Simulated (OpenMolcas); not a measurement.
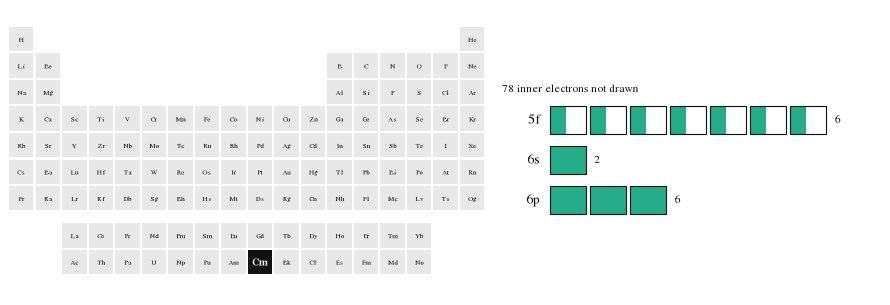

**Figure 1.** Left, the place of curium in the periodic table; right, the outer shells of the leading configuration of the lowest level: a box for each of the 2l + 1 orbitals, shaded by the share of the shell that is filled, with the electron count at the right.

**Run report: Cm⁴⁺ complex, multiconfigurational calculation (part 1 of 2)**

- system: Cm⁴⁺ with 2 ligands (Cl; linear, 2.35 Å), with no charges around it.
- method: state-averaged CASSCF, active space 6 electrons in the shell 5f, basis ANO-RCC-VTZP on the metal and ANO-RCC-VDZP on the ligands, DKH2 scalar Hamiltonian, spin-orbit coupling by RASSI with atomic mean-field integrals (OpenMolcas)

**Input file**
```
&GATEWAY
Coord
3

Cm 0.0 0.0 0.0
Cl 0.000000 0.000000 2.350000
Cl 0.000000 0.000000 -2.350000
Basis=Cm.ANO-RCC-VTZP,Cl.ANO-RCC-VDZP
Group=XYZ
NoMove
AngMom=0.0 0.0 0.0
AMFI
RICD
&SEWARD
&RASSCF
FileOrb=start.orb
Symmetry=1
Spin=7
nActEl=6 0 0
Inactive=30 31
Ras2=0 7
CIRoot=7 7 1
SDav=7
CIMx=300
Iter=150 100
PrWF=0.3
OrbListing=Nothing
MaxOrb=0
LevShft=1.0
>>> COPY $Project.JobIph JOB001
&RASSCF
FileOrb=start.orb
Symmetry=1
Spin=5
nActEl=6 0 0
Inactive=30 31
Ras2=0 7
CIRoot=140 140 1
SDav=140
CIMx=300
Iter=150 100
PrWF=0.3
OrbListing=Nothing
MaxOrb=0
CIOnly
LevShft=1.0
>>> COPY $Project.JobIph JOB002
&RASSCF
FileOrb=start.orb
Symmetry=1
Spin=3
nActEl=6 0 0
Inactive=30 31
Ras2=0 7
CIRoot=162 162 1
SDav=588
CIMx=300
Iter=150 100
PrWF=0.3
OrbListing=Nothing
MaxOrb=0
CIOnly
LevShft=1.0
>>> COPY $Project.JobIph JOB003
&RASSCF
FileOrb=start.orb
Symmetry=1
Spin=1
nActEl=6 0 0
Inactive=30 31
Ras2=0 7
CIRoot=162 162 1
SDav=490
CIMx=300
Iter=150 100
PrWF=0.3
OrbListing=Nothing
MaxOrb=0
CIOnly
LevShft=1.0
>>> COPY $Project.JobIph JOB004
&RASSI
NrOfJobIphs=4 7 85 75 2
1 2 3 4 5 6 7
1 2 3 4 5 6 7 8 9 10 11 12 13 14 15 16 17 18 19 20 21 22 23 24 25 26 27
28 29 30 31 32 33 34 35 36 37 38 39 40 41 42 43 44 45 46 47 48 49 50 51
52 53 54 55 56 57 58 59 60 61 62 63 64 65 66 67 68 69 70 71 72 73 74 75
76 77 78 79 80 81 82 83 84 85
1 2 3 4 5 6 7 8 9 10 11 12 13 14 15 16 17 18 19 20 21 22 23 24 25 26 27
28 29 30 31 32 33 34 35 36 37 38 39 40 41 42 43 44 45 46 47 48 49 50 51
52 53 54 55 56 57 58 59 60 61 62 63 64 65 66 67 68 69 70 71 72 73 74 75
1 2
IphNames
JOB001
JOB002
JOB003
JOB004
EJob
SpinOrbit
DIPRint=1.0
SOCoupling=1000.0
Subsets=2
Property=9
'ANGMOM' 1 'ANGMOM' 2 'ANGMOM' 3 'MLTPL  1' 1 'MLTPL  1' 2 'MLTPL  1' 3
'AMFI' 1 'AMFI' 2 'AMFI' 3
SOProperty=3
'ANGMOM' 1 'ANGMOM' 2 'ANGMOM' 3
```

The file start.orb holds starting orbitals from an earlier step. A driver script formed the levels outside the program, from RASSI's spin-orbit matrix and the active-space energies, averaged over the components of each term or state.

Hardware: 1 thread of Arm Neoverse V1, 24 GiB of memory available, shared host.

Launched with:
```bash
OMP_NUM_THREADS=1 MOLCAS_MEM=2457 MOLCAS_PROJECT=a pymolcas a.inp > a.log  # once for each step of the input, in one work folder
```

**The program's output (extracts)**
```
--- SEWARD ---
Basis set label: CM.ANO-RCC...9S8P6D4F2G1H.

      Electronic valence basis set:
      ------------------
      Associated Effective Charge  96.000000 au
      Associated Actual Charge     96.000000 au
      Nuclear Model: Point charge

      Shell  nPrim  nBasis  Cartesian Spherical Contaminant
         s      26       9        X
         p      23       8        X
         d      17       6                 X
         f      13       4                 X
         g       5       2                 X
         h       3       1                 X
                  Relativistic Douglas-Kroll-Hess integrals:
                    - DKH order of Hamiltonian: 2
                    - DKH order of Properties : 0
                  Atomic mean-field integrals
--- RASSCF ---
Wave function specifications:
      -----------------------------

      Number of closed shell electrons         122
      Number of electrons in active shells       6
      Max number of holes in RAS1 space          0
      Max nr of electrons in RAS3 space          0
      Number of inactive orbitals               61
      Number of active orbitals                  7
      Number of secondary orbitals              88
      Spin quantum number                      3.0
      State symmetry                             1
Orbital specifications:
      -----------------------

      Symmetry species                           1   2
                                                ag  au
      Frozen orbitals                            0   0
      Inactive orbitals                         30  31
      Active orbitals                            0   7
      RAS1 orbitals                              0   0
      RAS2 orbitals                              0   7
      RAS3 orbitals                              0   0
      Secondary orbitals                        45  43
      Deleted orbitals                           0   0
      Number of basis functions                 75  81
      Number of CSFs                             7
      Number of root(s) required                 7
      Iter CI   SX   CI       RASSCF       Energy    max ROT     max BLB   max BLB  Level Ln srch  Step   QN
          iter iter root      energy       change     param      element    value   shift minimum  type update
 Nr of preliminary CI iterations:   1
      Total energies have been shifted. Add               -32000.00 au
        1   1   12    0  -111.50502142    0.00E+00  -6.88E-02   21  54 1  3.46E-01*  1.57   0.00    SX    NO
        2   1   12    0  -111.98332440   -4.78E-01* -6.69E-02   30  42 1  2.50E-01*  1.22   0.00    SX    NO
        3   1   12    0  -112.16929937   -1.86E-01* -5.78E-02   30  42 1  1.68E-01*  1.11   0.00    SX    NO
        4   1   12    0  -112.24613829   -7.68E-02* -4.53E-02   26  43 1 -1.14E-01*  1.01   0.00    SX    NO
        5   1   11    0  -112.28011026   -3.40E-02* -5.31E-02   26  43 1 -7.50E-02*  0.96   2.50    LS   YES
        6   1   12    0  -112.29945078   -1.93E-02* -3.03E-02   31  69 2  3.10E-02*  0.90   1.28    QN   YES
        7   1   11    0  -112.30574181   -6.29E-03* -1.88E-02   30  54 1 -2.86E-02*  0.88   1.67    LS   YES
        8   1   11    0  -112.30695060   -1.21E-03*  1.02E-02   30  54 1 -2.97E-02*  0.87   1.08    QN   YES
        9   1   11    0  -112.30851695   -1.57E-03* -1.16E-02   30  54 1 -1.58E-02*  0.89   1.55    QN   YES
       10   1   11    0  -112.30914896   -6.32E-04* -8.48E-03   30  54 1 -5.34E-03*  0.89   1.29    QN   YES
       11   1   10    0  -112.30930823   -1.59E-04* -6.43E-03   31  35 2  3.25E-03*  0.89   1.43    QN   YES
       12   1    9    0  -112.30937099   -6.28E-05* -4.40E-03   30  42 1  2.20E-03*  0.89   1.49    QN   YES
       13   1    9    0  -112.30939921   -2.82E-05* -3.47E-03   26  43 1  1.46E-03*  0.89   1.64    QN   YES
       14   1    9    0  -112.30941487   -1.57E-05*  2.15E-03   30  54 1  1.05E-03*  0.89   1.55    QN   YES
       15   1    9    0  -112.30942181   -6.93E-06* -1.08E-03   30  54 1  7.23E-04*  0.89   1.49    QN   YES
       16   1    8    0  -112.30942427   -2.46E-06* -4.46E-04   30  54 1  3.64E-04*  0.89   1.42    QN   YES
       17   1    8    0  -112.30942497   -6.95E-07* -2.21E-04   31  59 2  2.29E-04*  0.89   1.40    QN   YES
       18   1    7    0  -112.30942516   -1.98E-07* -1.47E-04   30  42 1 -1.56E-04*  0.89   1.45    QN   YES
       19   1    6    0  -112.30942523   -6.63E-08* -9.13E-05   30  42 1 -9.03E-05   0.89   1.46    QN   YES
       20   1    6    0  -112.30942525   -2.17E-08* -3.65E-05   30  42 1 -3.99E-05   0.89   1.41    QN   YES
       21   1    5    0  -112.30942526   -5.58E-09  -1.26E-05   31  59 2 -2.09E-05   0.89   1.35    QN   YES
      Convergence after 21 iterations
       22   1    5    0  -112.30942526   -1.30E-09  -1.26E-05   31  59 2 -1.01E-05   0.89   1.35    QN   YES
      Natural orbitals and occupation numbers for root  1
      sym 2:   1.000000   1.000000   1.000000   0.000000   1.000000   1.000000   1.000000
      Natural orbitals and occupation numbers for root  2
      sym 2:   1.000000   1.000000   0.000000   1.000000   1.000000   1.000000   1.000000
      Natural orbitals and occupation numbers for root  3
      sym 2:   1.000000   1.000000   1.000000   1.000000  -0.000000   1.000000   1.000000
::    RASSCF root number  1 Total energy: -32112.34884573
::    RASSCF root number  2 Total energy: -32112.31875373
::    RASSCF root number  3 Total energy: -32112.31875373
::    RASSCF root number  4 Total energy: -32112.29979269
::    RASSCF root number  5 Total energy: -32112.29979269
::    RASSCF root number  6 Total energy: -32112.29001912
::    RASSCF root number  7 Total energy: -32112.29001912
--- RASSCF ---
Wave function specifications:
      -----------------------------

      Number of closed shell electrons         122
      Number of electrons in active shells       6
      Max number of holes in RAS1 space          0
      Max nr of electrons in RAS3 space          0
      Number of inactive orbitals               61
      Number of active orbitals                  7
      Number of secondary orbitals              88
      Spin quantum number                      2.0
      State symmetry                             1
Orbital specifications:
      -----------------------

      Symmetry species                           1   2
                                                ag  au
      Frozen orbitals                            0   0
      Inactive orbitals                         30  31
      Active orbitals                            0   7
      RAS1 orbitals                              0   0
      RAS2 orbitals                              0   7
      RAS3 orbitals                              0   0
      Secondary orbitals                        45  43
      Deleted orbitals                           0   0
      Number of basis functions                 75  81
      Number of CSFs                           140
      Number of root(s) required               140
      Iter CI   SX   CI       RASSCF       Energy    max ROT     max BLB   max BLB  Level Ln srch  Step   QN
          iter iter root      energy       change     param      element    value   shift minimum  type update
 Nr of preliminary CI iterations:   1
        1   1    0    0-32112.14238137    0.00E+00   0.00E+00   38  45 2 -1.31E-02*  0.00   0.00    SX    NO
      Natural orbitals and occupation numbers for root  1
      sym 2:   0.963278   0.999922   0.998202   0.077197   0.998202   0.963278   0.999922
      Natural orbitals and occupation numbers for root  2
      sym 2:   0.966838   0.850332   1.078762   0.395527   0.871446   0.996475   0.840619
      Natural orbitals and occupation numbers for root  3
      sym 2:   0.966838   0.840619   0.871446   0.395527   1.078762   0.996475   0.850332
::    RASSCF root number  1 Total energy: -32112.23903001
::    RASSCF root number  2 Total energy: -32112.23840245
::    RASSCF root number  3 Total energy: -32112.23840245
::    RASSCF root number  4 Total energy: -32112.23601188
::    RASSCF root number  5 Total energy: -32112.23601188
::    RASSCF root number  6 Total energy: -32112.23542748
::    RASSCF root number  7 Total energy: -32112.23542748
::    RASSCF root number  8 Total energy: -32112.23016252
::    RASSCF root number  9 Total energy: -32112.23016252
::    RASSCF root number 10 Total energy: -32112.22960543
::    RASSCF root number 11 Total energy: -32112.22960543
::    RASSCF root number 12 Total energy: -32112.22798114
::    RASSCF root number 13 Total energy: -32112.22798114
::    RASSCF root number 14 Total energy: -32112.22419777
::    RASSCF root number 15 Total energy: -32112.22419777
::    RASSCF root number 16 Total energy: -32112.22261666
::    RASSCF root number 17 Total energy: -32112.22261666
::    RASSCF root number 18 Total energy: -32112.22039771
::    RASSCF root number 19 Total energy: -32112.21723306
::    RASSCF root number 20 Total energy: -32112.21723306
::    RASSCF root number 21 Total energy: -32112.21330783
::    RASSCF root number 22 Total energy: -32112.21330783
::    RASSCF root number 23 Total energy: -32112.21274871
::    RASSCF root number 24 Total energy: -32112.21169123
::    RASSCF root number 25 Total energy: -32112.21169123
::    RASSCF root number 26 Total energy: -32112.20885121
::    RASSCF root number 27 Total energy: -32112.20885121
::    RASSCF root number 28 Total energy: -32112.20705440
::    RASSCF root number 29 Total energy: -32112.20705440
::    RASSCF root number 30 Total energy: -32112.20597570
--- RASSCF ---
Wave function specifications:
      -----------------------------

      Number of closed shell electrons         122
      Number of electrons in active shells       6
      Max number of holes in RAS1 space          0
      Max nr of electrons in RAS3 space          0
      Number of inactive orbitals               61
      Number of active orbitals                  7
      Number of secondary orbitals              88
      Spin quantum number                      1.0
      State symmetry                             1
Orbital specifications:
      -----------------------

      Symmetry species                           1   2
                                                ag  au
      Frozen orbitals                            0   0
      Inactive orbitals                         30  31
      Active orbitals                            0   7
      RAS1 orbitals                              0   0
      RAS2 orbitals                              0   7
      RAS3 orbitals                              0   0
      Secondary orbitals                        45  43
      Deleted orbitals                           0   0
      Number of basis functions                 75  81
      Number of CSFs                           588
      Number of root(s) required               162
      Iter CI   SX   CI       RASSCF       Energy    max ROT     max BLB   max BLB  Level Ln srch  Step   QN
          iter iter root      energy       change     param      element    value   shift minimum  type update
 Nr of preliminary CI iterations:   1
        1   1    0    0-32112.14229863    0.00E+00   0.00E+00   24  36 1 -2.71E-02*  0.00   0.00    SX    NO
      Natural orbitals and occupation numbers for root  1
      sym 2:   0.967112   1.000000   1.000000   0.065775   1.000000   0.967112   1.000000
      Natural orbitals and occupation numbers for root  2
      sym 2:   0.967112   1.000000   1.000000   0.065775   1.000000   0.967112   1.000000
      Natural orbitals and occupation numbers for root  3
      sym 2:   0.969299   0.985581   0.986154   0.117932   0.986154   0.969299   0.985581
::    RASSCF root number  1 Total energy: -32112.18042416
::    RASSCF root number  2 Total energy: -32112.18042416
::    RASSCF root number  3 Total energy: -32112.17493034
::    RASSCF root number  4 Total energy: -32112.17493034
::    RASSCF root number  5 Total energy: -32112.17019542
::    RASSCF root number  6 Total energy: -32112.17019542
::    RASSCF root number  7 Total energy: -32112.16787937
::    RASSCF root number  8 Total energy: -32112.16787937
::    RASSCF root number  9 Total energy: -32112.16744131
::    RASSCF root number 10 Total energy: -32112.16562361
::    RASSCF root number 11 Total energy: -32112.16562361
::    RASSCF root number 12 Total energy: -32112.16531286
::    RASSCF root number 13 Total energy: -32112.16531286
::    RASSCF root number 14 Total energy: -32112.16355207
::    RASSCF root number 15 Total energy: -32112.16355207
::    RASSCF root number 16 Total energy: -32112.16202560
::    RASSCF root number 17 Total energy: -32112.16202560
::    RASSCF root number 18 Total energy: -32112.16155044
::    RASSCF root number 19 Total energy: -32112.16155044
::    RASSCF root number 20 Total energy: -32112.16140358
::    RASSCF root number 21 Total energy: -32112.16140358
::    RASSCF root number 22 Total energy: -32112.16123421
::    RASSCF root number 23 Total energy: -32112.16107096
::    RASSCF root number 24 Total energy: -32112.16107096
::    RASSCF root number 25 Total energy: -32112.16076766
::    RASSCF root number 26 Total energy: -32112.16076766
::    RASSCF root number 27 Total energy: -32112.15958380
::    RASSCF root number 28 Total energy: -32112.15958380
::    RASSCF root number 29 Total energy: -32112.15897596
::    RASSCF root number 30 Total energy: -32112.15897596
--- RASSCF ---
Wave function specifications:
      -----------------------------

      Number of closed shell electrons         122
      Number of electrons in active shells       6
      Max number of holes in RAS1 space          0
      Max nr of electrons in RAS3 space          0
      Number of inactive orbitals               61
      Number of active orbitals                  7
      Number of secondary orbitals              88
      Spin quantum number                      0.0
      State symmetry                             1
Orbital specifications:
      -----------------------

      Symmetry species                           1   2
                                                ag  au
      Frozen orbitals                            0   0
      Inactive orbitals                         30  31
      Active orbitals                            0   7
      RAS1 orbitals                              0   0
      RAS2 orbitals                              0   7
      RAS3 orbitals                              0   0
      Secondary orbitals                        45  43
      Deleted orbitals                           0   0
      Number of basis functions                 75  81
      Number of CSFs                           490
      Number of root(s) required               162
      Iter CI   SX   CI       RASSCF       Energy    max ROT     max BLB   max BLB  Level Ln srch  Step   QN
          iter iter root      energy       change     param      element    value   shift minimum  type update
 Nr of preliminary CI iterations:   1
        1   1    0    0-32112.10097173    0.00E+00   0.00E+00   24  36 1 -2.44E-02*  0.00   0.00    SX    NO
      Natural orbitals and occupation numbers for root  1
      sym 2:   1.000000   1.000000   1.000000  -0.000000   1.000000   1.000000   1.000000
      Natural orbitals and occupation numbers for root  2
      sym 2:   1.000000   1.000000   1.000000  -0.000000   1.000000   1.000000   1.000000
      Natural orbitals and occupation numbers for root  3
      sym 2:   0.936988   0.939629   1.024007   0.198751   1.024007   0.936988   0.939629
::    RASSCF root number  1 Total energy: -32112.15577440
::    RASSCF root number  2 Total energy: -32112.15577440
::    RASSCF root number  3 Total energy: -32112.13398760
::    RASSCF root number  4 Total energy: -32112.13398760
::    RASSCF root number  5 Total energy: -32112.13344450
::    RASSCF root number  6 Total energy: -32112.13344450
::    RASSCF root number  7 Total energy: -32112.13231576
::    RASSCF root number  8 Total energy: -32112.13226475
::    RASSCF root number  9 Total energy: -32112.13226475
::    RASSCF root number 10 Total energy: -32112.13179313
::    RASSCF root number 11 Total energy: -32112.13179313
::    RASSCF root number 12 Total energy: -32112.13175250
::    RASSCF root number 13 Total energy: -32112.13175250
::    RASSCF root number 14 Total energy: -32112.13156136
::    RASSCF root number 15 Total energy: -32112.13156136
::    RASSCF root number 16 Total energy: -32112.13073893
::    RASSCF root number 17 Total energy: -32112.13073893
::    RASSCF root number 18 Total energy: -32112.13021867
::    RASSCF root number 19 Total energy: -32112.13021867
::    RASSCF root number 20 Total energy: -32112.12851407
::    RASSCF root number 21 Total energy: -32112.12851407
::    RASSCF root number 22 Total energy: -32112.12679347
::    RASSCF root number 23 Total energy: -32112.12679347
::    RASSCF root number 24 Total energy: -32112.12618878
::    RASSCF root number 25 Total energy: -32112.12618878
::    RASSCF root number 26 Total energy: -32112.12607791
::    RASSCF root number 27 Total energy: -32112.12607791
::    RASSCF root number 28 Total energy: -32112.12597967
::    RASSCF root number 29 Total energy: -32112.12597967
::    RASSCF root number 30 Total energy: -32112.12574935
```

(Continued in part 2.) Outcome of the run: converged.

Run time: the OpenMolcas run behind this (3 atoms in its input) took 2.3 min of wall time on one thread of Arm Neoverse V1. The machine was shared with other jobs.
